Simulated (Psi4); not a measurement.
## Single-point calculation of AlSi2H5O

The run: single-point calculation of AlSi2H5O, SMILES [SiH3][Al]1[O][SiH2]1. Method and program: MP3/6-31G*, RHF (Psi4 1.11).

The geometry comes from this level: PBE0-D4/def2-TZVP.

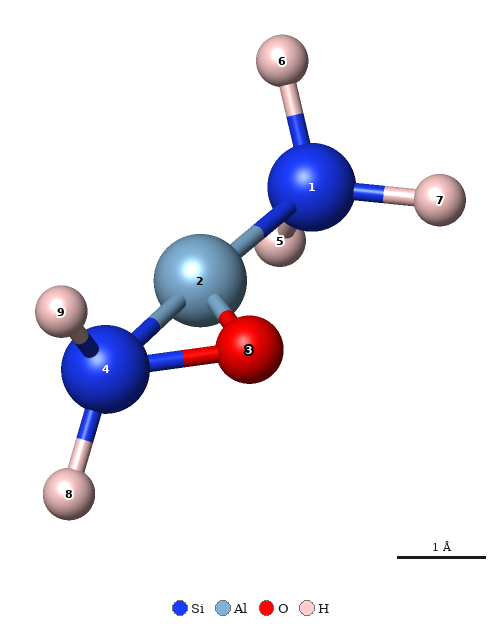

*The structure (ball-and-stick view, seen at a tilt; atoms are numbered from 1 in the order of the input). Sticks mark near contacts.*

Bond lengths as drawn: Al–O 1.74 Å, Al–Si 2.28 to 2.45 Å, H–Si 1.49 Å and O–Si 1.69 Å.

### Results in brief

| quantity | value |
| --- | --- |
| outcome | converged |
| total energy | −897.935610 hartree |
| SCF energy | −897.518279 hartree |
| MP2 energy | −897.907982 hartree |
| correlation energy | −0.417332 hartree |
| basis functions | 78 |
| HOMO of the SCF reference | −8.31 eV |
| LUMO of the SCF reference | 1.09 eV |
| hardware | 1 thread of AMD EPYC (Zen 3), 24 GiB of memory available, shared host |
| wall time | 8.7 s |
| peak memory | 0.42 GiB |

### The input (job.in)
```
memory 2200 MB

molecule {
  0 1
  Si
  Al 1 2.450152
  O 2 1.744515 1 129.7168
  Si 3 1.687825 2 83.22528 1 179.88024
  H 1 1.488279 2 109.5644 3 124.23694
  H 1 1.488596 5 108.22216 2 -119.22646
  H 1 1.487482 5 109.04571 6 -118.46243
  H 4 1.489755 3 114.15444 2 117.9645
  H 4 1.489804 8 107.37749 3 -127.59848
  units angstrom
  symmetry c1
  no_reorient
  no_com
}

set puream true
set e_convergence 1e-09
set d_convergence 1e-08
set scf_type pk
set num_frozen_docc 16
set mp_type conv

e_tot, wfn = energy("mp3/6-31G*", return_wfn=True)
```

Run as:
```bash
psi4 -i job.in -o job.out -n 1
```

### Log
```
Psi4 1.11 release

   => Loading Basis Set <=

    Name: 6-31G*
    Role: ORBITAL
    Keyword: BASIS

         ---------------------------------------------------------
                                   SCF
                              RHF Reference
                        1 Threads,   2098 MiB Core
         ---------------------------------------------------------

  ==> Geometry <==

    Molecular point group: c1
    Full point group: C1

    Geometry (in Angstrom), charge = 0, multiplicity = 1:

       Center              X                  Y                   Z               Mass
    ------------   -----------------  -----------------  -----------------  -----------------
         SI          -0.001096121806     0.239864092303    -2.550056495127    27.976926534650
         AL          -0.001096121806     0.239864092303    -0.099904495127    26.981538530000
         O           -0.001096121806    -1.102038173210     1.014829058255    15.994914619570
         SI           0.002407145075     0.122092517384     2.176829492891    27.976926534650
         H           -1.160447643895     1.028851734148    -3.048430783276     1.007825032230
         H            1.246874469091     0.883149913449    -3.044698595825     1.007825032230
         H           -0.083493901474    -1.141478278120    -3.095681422988     1.007825032230
         H           -1.196771847925     0.126985806629     3.060750167213     1.007825032230
         H            1.204186976145     0.123174701255     3.057306650417     1.007825032230

  Running in c1 symmetry.

  Rotational constants: A =      0.57060  B =      0.04358  C =      0.04166 [cm^-1]
  Rotational constants: A =  17106.27725  B =   1306.56211  C =   1248.86060 [MHz]
  Nuclear repulsion =  235.013416177567279

  Charge       = 0
  Multiplicity = 1
  Electrons    = 54
  Nalpha       = 27
  Nbeta        = 27

  ==> Algorithm <==

  SCF Algorithm Type is PK.
  DIIS enabled.
  MOM disabled.
  Fractional occupation disabled.
  Guess Type is SAD.
  Energy threshold   = 1.00e-09
  Density threshold  = 1.00e-08
  Integral threshold = 1.00e-12

  ==> Primary Basis <==

  Basis Set: 6-31G*
    Blend: 6-31G*
    Number of shells: 40
    Number of basis functions: 78
    Number of Cartesian functions: 82
    Spherical Harmonics?: true
    Max angular momentum: 2

  ==> Integral Setup <==

  Using in-core PK algorithm.
   Calculation information:
      Number of atoms:                   9
      Number of AO shells:              40
      Number of primitives:            116
      Number of atomic orbitals:        82
      Number of basis functions:        78

      Integral cutoff                 1.00e-12
      Number of threads:                 1

  Performing in-core PK
  Using 9495642 doubles for integral storage.
  We computed 273725 shell quartets total.
  Whereas there are 336610 unique shell quartets.

  ==> DiskJK: Disk-Based J/K Matrices <==

    J tasked:                  Yes
    K tasked:                  Yes
    wK tasked:                  No
    Memory [MiB]:             1573
    Schwarz Cutoff:          1E-12

  Minimum eigenvalue in the overlap matrix is 3.6163441602E-03.
  Reciprocal condition number of the overlap matrix is 8.1422688983E-04.
    Using symmetric orthogonalization.

  ==> Pre-Iterations <==

  SCF Guess: Superposition of Atomic Densities via on-the-fly atomic UHF (no occupation information).

   -------------------------
    Irrep   Nso     Nmo
   -------------------------
     A         78      78
   -------------------------
    Total      78      78
   -------------------------

  ==> Iterations <==

                        Total Energy        Delta E     RMS |[F,P]|

   @RHF iter SAD:  -896.45299964210017   -8.96453e+02   0.00000e+00
   @RHF iter   1:  -897.35559802606565   -9.02598e-01   7.06978e-03 DIIS/ADIIS
   @RHF iter   2:  -897.42509060203838   -6.94926e-02   6.12333e-03 DIIS/ADIIS
   @RHF iter   3:  -897.51586025569031   -9.07697e-02   5.32093e-04 DIIS/ADIIS
   @RHF iter   4:  -897.51814032977131   -2.28007e-03   1.03758e-04 DIIS/ADIIS
   @RHF iter   5:  -897.51826865642147   -1.28327e-04   2.76687e-05 DIIS
   @RHF iter   6:  -897.51827762267510   -8.96625e-06   6.80273e-06 DIIS
   @RHF iter   7:  -897.51827840508849   -7.82413e-07   2.60514e-06 DIIS
   @RHF iter   8:  -897.51827851515884   -1.10070e-07   7.70661e-07 DIIS
   @RHF iter   9:  -897.51827852611257   -1.09537e-08   1.81417e-07 DIIS
   @RHF iter  10:  -897.51827852655288   -4.40309e-10   3.65173e-08 DIIS
   @RHF iter  11:  -897.51827852656606   -1.31877e-11   1.06583e-08 DIIS
   @RHF iter  12:  -897.51827852656788   -1.81899e-12   3.12532e-09 DIIS
  Energy and wave function converged.

  ==> Post-Iterations <==

    Orbital Energies [Eh]
    ---------------------

    Doubly Occupied:

       1A    -68.777287     2A    -68.765076     3A    -58.480128
       4A    -20.527320     5A     -6.134933     6A     -6.130969
       7A     -4.907551     8A     -4.241042     9A     -4.240414
      10A     -4.239815    11A     -4.236152    12A     -4.236058
      13A     -4.235891    14A     -3.221490    15A     -3.220218
      16A     -3.218846    17A     -1.274447    18A     -0.730083
      19A     -0.684511    20A     -0.578597    21A     -0.528957
      22A     -0.522555    23A     -0.495206    24A     -0.494792
      25A     -0.435850    26A     -0.423337    27A     -0.305404

    Virtual:

      28A      0.039945    29A      0.056325    30A      0.099192
      31A      0.164659    32A      0.171112    33A      0.179649
      34A      0.190715    35A      0.221271    36A      0.243706
      37A      0.267652    38A      0.278150    39A      0.309614
      40A      0.336370    41A      0.347236    42A      0.376850
      43A      0.388326    44A      0.423506    45A      0.440408
      46A      0.494249    47A      0.501562    48A      0.558035
      49A      0.638751    50A      0.653882    51A      0.654491
      52A      0.681487    53A      0.774651    54A      0.824528
      55A      0.829746    56A      0.839384    57A      0.879599
      58A      0.880435    59A      0.904822    60A      0.953491
      61A      1.001338    62A      1.055471    63A      1.097543
      64A      1.219102    65A      1.280853    66A      1.357136
      67A      1.368855    68A      1.426710    69A      1.429183
      70A      1.452157    71A      1.495726    72A      1.515867
      73A      1.892847    74A      2.238401    75A      2.275959
      76A      2.289875    77A      2.781504    78A      2.930559

    Final Occupation by Irrep:
              A
    DOCC [    27 ]
    NA   [    27 ]
    NB   [    27 ]

  @RHF Final Energy:  -897.51827852656788

   => Energetics <=

    Nuclear Repulsion Energy =            235.0134161775672794
    One-Electron Energy =               -1714.4895262643090064
    Two-Electron Energy =                 581.9578315601738723
    Total Energy =                       -897.5182785265678831

Computation Completed

Properties will be evaluated at   0.000000,   0.000000,   0.000000 [a0]

Properties computed using the SCF density matrix

 Multipole Moments:

 ------------------------------------------------------------------------------------
     Multipole            Electronic (a.u.)      Nuclear  (a.u.)        Total (a.u.)
 ------------------------------------------------------------------------------------

 L = 1.  Multiply by 2.5417464519 to convert [e a0] to [Debye]
 Dipole X            :         -0.0129843            0.0107409           -0.0022434
 Dipole Y            :         -0.0033194            0.7370012            0.7336818
 Dipole Z            :          2.2223317           -2.7893453           -0.5670136
 Magnitude           :                                                    0.9272532

 ------------------------------------------------------------------------------------

	total time  =          2 seconds =       0.03 minutes
 MINTS: Wrapper to libmints.

   Calculation information:
      Number of threads:                 1
      Number of atoms:                   9
      Number of AO shells:              40
      Number of SO shells:              40
      Number of primitives:            116
      Number of atomic orbitals:        82
      Number of basis functions:        78

      Number of irreps:                  1
      Integral cutoff                 1.00e-12
      Number of functions per irrep: [  78 ]

 OEINTS: Overlap, kinetic, potential, dipole, and quadrupole integrals
         stored in file 35.

      Computing two-electron integrals...done
      Computed 3442618 non-zero two-electron integrals.
        Stored in file 33.

  Module OCC Options:
  ----------------------------------------------------------------------------
  ACTIVE                        => (empty)
  BASIS_RELATIVISTIC            => (empty)
  BENCH                         => (empty)
  CACHELEVEL                    => (empty)
  CCL_ENERGY                    => (empty)
  CC_MAXITER                    => (empty)
  CC_TYPE                       => (empty)
  CEPA_OS_SCALE                 => (empty)
  CEPA_SOS_SCALE                => (empty)
  CEPA_SS_SCALE                 => (empty)
  CEPA_TYPE                     => (empty)
  CI_TYPE                       => (empty)
  CUBEPROP_BASIS_FUNCTIONS      => (empty)
  CUBEPROP_FILEPATH             => (empty)
  CUBEPROP_ISOCONTOUR_THRESHOLD => (empty)
  CUBEPROP_ORBITALS             => (empty)
  CUBEPROP_TASKS                => (empty)
  CUBIC_BASIS_TOLERANCE         => (empty)
  CUBIC_BLOCK_MAX_POINTS        => (empty)
  CUBIC_GRID_OVERAGE            => (empty)
  CUBIC_GRID_SPACING            => (empty)
  CUTOFF                        => (empty)
  DDX                           => (empty)
  DEBUG                         => (empty)
  DERTYPE                       => (empty)
  DF_BASIS_CC                   => (empty)
  DIE_IF_NOT_CONVERGED          => (empty)
  DIIS_MAX_VECS                 => (empty)
  DIIS_MIN_VECS                 => (empty)
  DKH_ORDER                     => (empty)
  DOCC                          => (empty)
  DO_DIIS                       => (empty)
  DO_LEVEL_SHIFT                => (empty)
  DO_SCS                        => (empty)
  DO_SOS                        => (empty)
  E3_SCALE                      => (empty)
  EA_POLES                      => (empty)
  EKT_EA                        => (empty)
  EKT_IP                        => (empty)
  EP_EA_POLES                   => (empty)
  EP_IP_POLES                   => (empty)
  EP_MAXITER                    => (empty)
  EXTERNAL_POTENTIAL_SYMMETRY   => (empty)
  E_CONVERGENCE                 => 1e-09           !
  FREEZE_CORE                   => (empty)
  FREEZE_CORE_POLICY            => (empty)
  FROZEN_DOCC                   => (empty)
  FROZEN_UOCC                   => (empty)
  INTEGRAL_PACKAGE              => (empty)
  IP_POLES                      => (empty)
  LEVEL_SHIFT                   => (empty)
  LITERAL_CFOUR                 => (empty)
  LS_THC_BASIS_TOLERANCE        => (empty)
  LS_THC_DF                     => (empty)
  LS_THC_PRUNING_SCHEME         => (empty)
  LS_THC_RADIAL_POINTS          => (empty)
  LS_THC_SPHERICAL_POINTS       => (empty)
  LS_THC_S_EPSILON              => (empty)
  LS_THC_WEIGHTS_TOLERANCE      => (empty)
  MAT_NUM_COLUMN_PRINT          => (empty)
  MAX_MOGRAD_CONVERGENCE        => (empty)
  MAX_RADIAL_MOMENT             => (empty)
  MBIS_D_CONVERGENCE            => (empty)
  MBIS_MAXITER                  => (empty)
  MBIS_PRUNING_SCHEME           => (empty)
  MBIS_RADIAL_POINTS            => (empty)
  MBIS_SPHERICAL_POINTS         => (empty)
  MOGRAD_DAMPING                => (empty)
  MOLDEN_WITH_VIRTUAL           => (empty)
  MO_MAXITER                    => (empty)
  MO_READ                       => (empty)
  MO_STEP_MAX                   => (empty)
  MO_WRITE                      => (empty)
  MP2_OS_SCALE                  => (empty)
  MP2_SOS_SCALE                 => (empty)
  MP2_SOS_SCALE2                => (empty)
  MP2_SS_SCALE                  => (empty)
  MP2_TYPE                      => (empty)
  MP_TYPE                       => CONV            !
  NAT_ORBS                      => (empty)
  NUM_FROZEN_DOCC               => 16              !
  NUM_FROZEN_UOCC               => (empty)
  NUM_GPUS                      => (empty)
  OCC_ORBS_PRINT                => (empty)
  OEPROP                        => (empty)
  OPT_METHOD                    => (empty)
  ORBITAL_OPTIMIZER_PACKAGE     => (empty)
  ORB_OPT                       => FALSE           !
  ORB_RESP_SOLVER               => (empty)
  ORTH_TYPE                     => (empty)
  OS_SCALE                      => (empty)
  PARENT_SYMMETRY               => (empty)
  PCG_BETA_TYPE                 => (empty)
  PCG_CONVERGENCE               => (empty)
  PCG_MAXITER                   => (empty)
  PCM                           => (empty)
  PE                            => (empty)
  PRINT                         => (empty)
  PRINT_NOONS                   => (empty)
  PROPERTIES                    => (empty)
  PROPERTIES_ORIGIN             => (empty)
  PUREAM                        => TRUE            !
  QC_MODULE                     => (empty)
  RAS1                          => (empty)
  RAS2                          => (empty)
  RAS3                          => (empty)
  RAS4                          => (empty)
  RELATIVISTIC                  => (empty)
  RELAXED                       => (empty)
  REMP_A                        => (empty)
  RESTRICTED_DOCC               => (empty)
  RESTRICTED_UOCC               => (empty)
  RMS_MOGRAD_CONVERGENCE        => (empty)
  R_CONVERGENCE                 => (empty)
  SCF_TYPE                      => PK              !
  SCREENING                     => (empty)
  SCS_TYPE                      => (empty)
  SOCC                          => (empty)
  SOS_TYPE                      => (empty)
  SPIN_SCALE_TYPE               => NONE            !
  SS_SCALE                      => (empty)
  SYMMETRIZE                    => (empty)
  TPDM_ABCD_TYPE                => (empty)
  WFN                           => (empty)
  WFN_TYPE                      => OMP3            !
  WRITER_FILE_LABEL             => (empty)
  ZORA_BASIS_TOLERANCE          => (empty)
  ZORA_NR_DEBUG                 => (empty)
  ZORA_PRUNING_SCHEME           => (empty)
  ZORA_RADIAL_POINTS            => (empty)
  ZORA_SPHERICAL_POINTS         => (empty)

 ==============================================================================
 ==============================================================================
 ==============================================================================

                             MP3

 ==============================================================================
 ==============================================================================
 ==============================================================================

	MO spaces per irreps...

	IRREP   FC    OCC   VIR  FV
	==============================
	   A    16    11    51    0
	==============================

	Computing MP2 energy using SCF MOs (Canonical MP2)...
	==============================================================================
	Nuclear Repulsion Energy (a.u.)    :   235.01341617756728
	SCF Energy (a.u.)                  :  -897.51827852656788
	REF Energy (a.u.)                  :  -897.51827852656788
	Alpha-Alpha Contribution (a.u.)    :    -0.04437193500554
	Alpha-Beta Contribution (a.u.)     :    -0.30095939676037
	Beta-Beta Contribution (a.u.)      :    -0.04437193500554
	Scaled_SS Correlation Energy (a.u.):    -0.02958129000369
	Scaled_OS Correlation Energy (a.u.):    -0.36115127611244
	SCS-MP2 Total Energy (a.u.)        :  -897.90901109268407
	SOS-MP2 Total Energy (a.u.)        :  -897.90952574235632
	SCSN-MP2 Total Energy (a.u.)       :  -897.67446773778738
	SCS-MP2-VDW Total Energy (a.u.)    :  -897.94787848942667
	SOS-PI-MP2 Total Energy (a.u.)     :  -897.93962168203234
	MP2 Correlation Energy (a.u.)      :    -0.38970326677144
	MP2 Total Energy (a.u.)            :  -897.90798179333933
	==============================================================================

	Computing MP3 energy using SCF MOs (Canonical MP3)...
	==============================================================================
	Nuclear Repulsion Energy (a.u.)    :   235.01341617756728
	SCF Energy (a.u.)                  :  -897.51827852656788
	REF Energy (a.u.)                  :  -897.51827852656788
	Alpha-Alpha Contribution (a.u.)    :    -0.04139810867120
	Alpha-Beta Contribution (a.u.)     :    -0.33453549400041
	Beta-Beta Contribution (a.u.)      :    -0.04139810867120
	MP2.5 Correlation Energy (a.u.)    :    -0.40351748905715
	MP2.5 Total Energy (a.u.)          :  -897.92179601562498
	SCS-MP3 Total Energy (a.u.)        :  -897.91591820382689
	3rd Order Energy (a.u.)            :    -0.02762844457141
	MP3 Correlation Energy (a.u.)      :    -0.41733171134282
	MP3 Total Energy (a.u.)            :  -897.93561023791074
	==============================================================================

	total time  =          3 seconds =       0.05 minutes

    Psi4 run time: 0:00:06.92
```

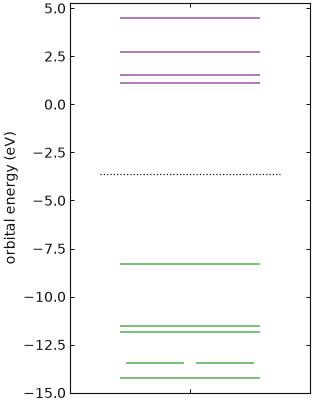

*Orbital energies near the frontier (SCF reference); the dotted line parts filled from empty levels, and levels within 0.02 eV of each other stand side by side.*

Highest filled −8.31 eV, lowest empty 1.09 eV, 9.40 eV apart.
